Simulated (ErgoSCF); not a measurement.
# AlH3Cl− (SMILES [AlH3-][Cl]) at 6 levels

We compute a comparison of 6 runs (HF/STO-3G, HF/def2-SVP, HF/pcseg-1, PBE0/6-31G, B3LYP/def2-SVP, PBE0/def2-SVP) of AlH3Cl−. 

The calculation is run with ErgoSCF 3.8.

2 further runs of the same task are left out: 2 set aside as unsound or not needed.

## Step 1: The structure to begin with

AlH3Cl− has 5 atoms, charge -1, and is taken as a singlet. SMILES: `[AlH3-][Cl]`. The shape comes from GFN2-xTB, which is rough for such elements, and wasn't checked as a minimum.

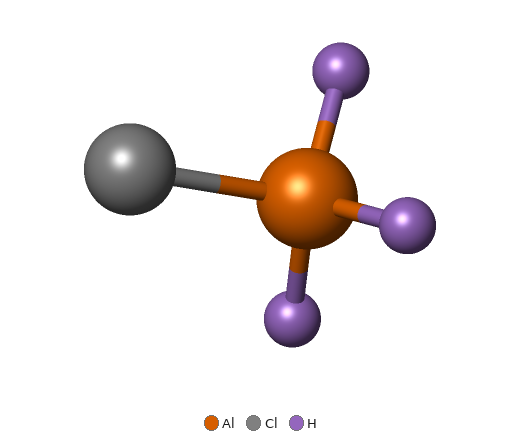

The structure, seen from a chosen angle (aluminium orange, chlorine grey, hydrogen purple).

## Step 2: The energy at HF/STO-3G (run 1)

Input file geom.xyz:

```xyz
5
AlClH3
Al     0.109160    -0.000440    -0.082500
Cl    -1.562720    -0.002110     1.184250
H      0.226090     1.478490    -0.704190
H     -0.160190    -1.106410    -1.218300
H      1.387660    -0.369540     0.820730
```

Input file ergo.in:

```
set_nthreads(1)
scf.max_number_of_iterations = 120
spin_polarization = 0
basis = "STO-3G"
scf.output_mulliken_pop = 1
tmpdir = "."
scf.use_diagonalization = 1
charge = -1
molecule "geom.xyz"
run "HF"
```

The basis set STO-3G is read from a file made from the Basis Set Exchange's data (not shown).

Launch:

```bash
$ ergo < ergo.in
```

Output:

```text
INMA ERGO version 3.8
INMA  max_number_of_iterations := 120
INMA  spin_polarization := 0
INMA  basis := STO-3G
INMA Basis really set to STO-3G
INMA  output_mulliken_pop := 1
INMA  use_diagonalization := 1
INMA  charge := -1
INMA running HF
INMA Running HF
INSC SCF_general constructor, number of basis functions: 21
INSC Min internuclear distance:      3.03874 a.u.  =      1.60803 Angstrom
INSC Max internuclear distance:      5.66032 a.u.  =      2.99531 Angstrom
INSC Euclidean norm of overlap matrix =          1.84408574190  (acc 1.49e-08)
INSC Euclidean norm of invCholFactor after truncation =          1.74707325046
INSC Beginning of SCF cycle 1
INSC nuclearEnergy, energy_2el, energy = 78.196689, 303.007950, -644.418373
INSC Energy   1 =       -644.41837264882
INSC maxabs FDS-SDF is     47.4
INDE E_HOMO =          0.17964192483
INDE E_LUMO =          0.49138359120
INSC Beginning of SCF cycle 2
INSC nuclearEnergy, energy_2el, energy = 78.196689, 365.905464, -694.931678
INSC Energy   2 =       -694.93167769440
INSC maxabs FDS-SDF is    0.254
INSC using DIIS to get combined Fock matrix, number of iters used for DIIS:  2
INDE E_HOMO =          0.04083348525
INDE E_LUMO =          0.75280731215
INSC Beginning of SCF cycle 3
INSC nuclearEnergy, energy_2el, energy = 78.196689, 359.128431, -695.298259
INSC Energy   3 =       -695.29825900555  ( diff     -0.366581311152572 )
INSC maxabs FDS-SDF is   0.0391
INSC using DIIS to get combined Fock matrix, number of iters used for DIIS:  3
INDE E_HOMO =         -0.07369449157
INDE E_LUMO =          0.73180867859
INSC Beginning of SCF cycle 4
INSC nuclearEnergy, energy_2el, energy = 78.196689, 359.114642, -695.309187
INSC Energy   4 =       -695.30918748363  ( diff     -0.010928478078085 )
INSC maxabs FDS-SDF is  0.00897
INSC using DIIS to get combined Fock matrix, number of iters used for DIIS:  4
INDE E_HOMO =         -0.07856827649
INDE E_LUMO =          0.74255856327
INSC Beginning of SCF cycle 5
INSC nuclearEnergy, energy_2el, energy = 78.196689, 358.964318, -695.309682
INSC Energy   5 =       -695.30968204376  ( diff     -0.000494560131187 )
INSC maxabs FDS-SDF is    0.001
INSC using DIIS to get combined Fock matrix, number of iters used for DIIS:  5
INDE E_HOMO =         -0.07842879872
INDE E_LUMO =          0.74175757324
INSC Beginning of SCF cycle 6
INSC nuclearEnergy, energy_2el, energy = 78.196689, 358.956650, -695.309688
INSC Energy   6 =       -695.30968804956  ( diff     -0.000006005798809 )
INSC maxabs FDS-SDF is 0.000121
INSC using DIIS to get combined Fock matrix, number of iters used for DIIS:  6
INDE E_HOMO =         -0.07850697681
INDE E_LUMO =          0.74179240500
INSC Beginning of SCF cycle 7
INSC nuclearEnergy, energy_2el, energy = 78.196689, 358.957049, -695.309688
INSC Energy   7 =       -695.30968813067  ( diff     -0.000000081107601 )
INSC maxabs FDS-SDF is 8.24e-06
INSC using DIIS to get combined Fock matrix, number of iters used for DIIS:  7
INDE E_HOMO =         -0.07850461071
INDE E_LUMO =          0.74180437507
INSC Beginning of SCF cycle 8
INSC nuclearEnergy, energy_2el, energy = 78.196689, 358.956990, -695.309688
INSC Energy   8 =       -695.30968813121  ( diff     -0.000000000539103 )
INSC maxabs FDS-SDF is 5.74e-07
INSC using DIIS to get combined Fock matrix, number of iters used for DIIS:  8
INDE E_HOMO =         -0.07850488468
INDE E_LUMO =          0.74180404097
INSC Beginning of SCF cycle 9
INSC nuclearEnergy, energy_2el, energy = 78.196689, 358.956986, -695.309688
INSC Energy   9 =       -695.30968813121  ( diff     -0.000000000004206 )
INSC maxabs FDS-SDF is  3.8e-08
RESC CONVERGED after   9 iterations.
RESC FINAL ENERGY:       -695.30968813121
TISC Main SCF loop took      0.59 usr cpu s       0.01 sys cpu s       0.60 wall s
INSC SCF: dipole_moment_x [atomic units] =       0.94934860
INSC SCF: dipole_moment_y [atomic units] =      -0.00079299
INSC SCF: dipole_moment_z [atomic units] =      -0.71852571
INSC Sum of Mulliken charges (electrons):      34.0000000
INSC Mulliken charge of atom 0 =       0.8231761
INSC Mulliken charge of atom 1 =      -0.6655128
INSC Mulliken charge of atom 2 =      -0.3860047
INSC Mulliken charge of atom 3 =      -0.3858060
INSC Mulliken charge of atom 4 =      -0.3858527
INSC Sum of Mulliken atomic charges:      -1.0000000
```

Wall time 1 s (1 thread of Arm Neoverse V1, shared host); peak memory 0.26 GiB.

## Step 3: A single-point energy at HF/def2-SVP (run 2)

Input file run.inp:

```
set_nthreads(1)
molecule_inline
Al     0.20628250    -0.00083148    -0.15590241
Cl    -2.95311281    -0.00398732     2.23790816
H      0.42724818     2.79394118    -1.33072624
H     -0.30271523    -2.09081188    -2.30225334
H      2.62229735    -0.69832939     1.55095492
EOF
basis = "def2-SVP"
scf.max_number_of_iterations = 120
scf.output_mulliken_pop = 1
charge = -1
scf.use_diagonalization = 1
tmpdir = "."
run "HF"
```

The basis set def2-SVP is read from a file made from the Basis Set Exchange's data (not shown).

Launch:

```bash
$ ergo run.inp
```

Output:

```text
[...]
INSC SCF_general constructor, number of basis functions: 51
[...]
INSC Energy   1 =       -351.09045115135
[...]
INDE E_LUMO =          0.32776586654
[...]
INSC Energy  14 =       -703.02936991529  ( diff     -0.000000000003183 )
[...]
RESC CONVERGED after  14 iterations.
RESC FINAL ENERGY:       -703.02936991529
[...]
INSC SCF: dipole_moment_x [atomic units] =       0.45519096
INSC SCF: dipole_moment_y [atomic units] =      -0.00118017
INSC SCF: dipole_moment_z [atomic units] =      -0.34431840
[...]
```

It took 6 s on 1 thread of Arm Neoverse V1, shared host; peak memory 0.26 GiB.

Runs 3 to 4 aren't shown in full; the table further down has their settings and results.

## Step 4: A single-point energy at B3LYP/def2-SVP (run 5)

Input file job.ego:

```
set_nthreads(1)
molecule_inline
Al   0.20628250  -0.00083148  -0.15590241
Cl  -2.95311281  -0.00398732   2.23790816
H    0.42724818   2.79394118  -1.33072624
H   -0.30271523  -2.09081188  -2.30225334
H    2.62229735  -0.69832939   1.55095492
EOF
XC.angint = 41
XC.radint = 1e-11
charge = -1
tmpdir = "."
scf.use_diagonalization = 1
XC.sparse_mode = 0
basis = "def2-SVP"
spin_polarization = 0
scf.output_mulliken_pop = 1
scf.max_number_of_iterations = 120
run "B3LYP-G"
```

The basis set def2-SVP is read from a file made from the Basis Set Exchange's data (not shown).

Launch:

```bash
$ ergo job.ego
```

Output:

```text
[...]
INDF Weighted mixed functional:
[...]
INSC Energy   1 =       -359.07419667208
[...]
INDE E_LUMO =          0.22159694389
[...]
INSC Energy  17 =       -704.34887562668  ( diff     -0.000000000001705 )
[...]
RESC CONVERGED after  17 iterations.
RESC FINAL ENERGY:       -704.34887562668
[...]
INSC SCF: dipole_moment_x [atomic units] =       0.40058824
INSC SCF: dipole_moment_y [atomic units] =      -0.00091575
INSC SCF: dipole_moment_z [atomic units] =      -0.30307460
[...]
```

Wall time 9.9 s (1 thread of Arm Neoverse V1, shared host); peak memory 0.26 GiB.

## Step 5: The energy at PBE0/def2-SVP (run 6)

Input file input.xyz:

```xyz
5

Al     0.109160    -0.000440    -0.082500
Cl    -1.562720    -0.002110     1.184250
H      0.226090     1.478490    -0.704190
H     -0.160190    -1.106410    -1.218300
H      1.387660    -0.369540     0.820730
```

Input file run.inp:

```
set_nthreads("env")
molecule "input.xyz"
tmpdir = "."
XC.radint = 1e-11
scf.output_mulliken_pop = 1
XC.angint = 41
scf.use_diagonalization = 1
spin_polarization = 0
scf.max_number_of_iterations = 120
basis = "def2-SVP"
charge = -1
XC.sparse_mode = 0
run "PBE0"
```

The basis set def2-SVP is read from a file made from the Basis Set Exchange's data (not shown).

Launch:

```bash
$ ergo run.inp
```

Output:

```text
[...]
INDF Weighted mixed functional:
[...]
INSC Energy   1 =       -358.56514451920
[...]
INDE E_LUMO =          0.22640705292
[...]
INSC Energy  17 =       -704.03603502098  ( diff     -0.000000000005457 )
[...]
RESC CONVERGED after  17 iterations.
RESC FINAL ENERGY:       -704.03603502098
[...]
INSC SCF: dipole_moment_x [atomic units] =       0.42329939
INSC SCF: dipole_moment_y [atomic units] =      -0.00087989
INSC SCF: dipole_moment_z [atomic units] =      -0.32027690
[...]
```

Run time: 9.9 s. Hardware: 1 thread of Arm Neoverse V1, shared host; peak memory 0.26 GiB.

## Step 6: All runs side by side

```tsv
run	level	integration grid	radint	energy (Eh)	wall time
1	HF/STO-3G	–	–	-695.309688	1 s
2	HF/def2-SVP	–	–	-703.029370	6 s
3	HF/pcseg-1	–	–	-703.202094	9.6 s
4	PBE0/6-31G	Turbo	1e-11	-704.187296	5.7 s
5	B3LYP/def2-SVP	Turbo	1e-11	-704.348876	9.9 s
6	PBE0/def2-SVP	Turbo	1e-11	-704.036035	9.9 s
```

## Step 7: Outcome

| quantity | value |
| --- | --- |
| run 6: total energy | -704.03604 Eh |

**Reading.** Totals of different functionals can't be ranked against each other. In run 1 the basis is minimal, so the values are rough. All runs together took 42 s, the longest 9.9 s.
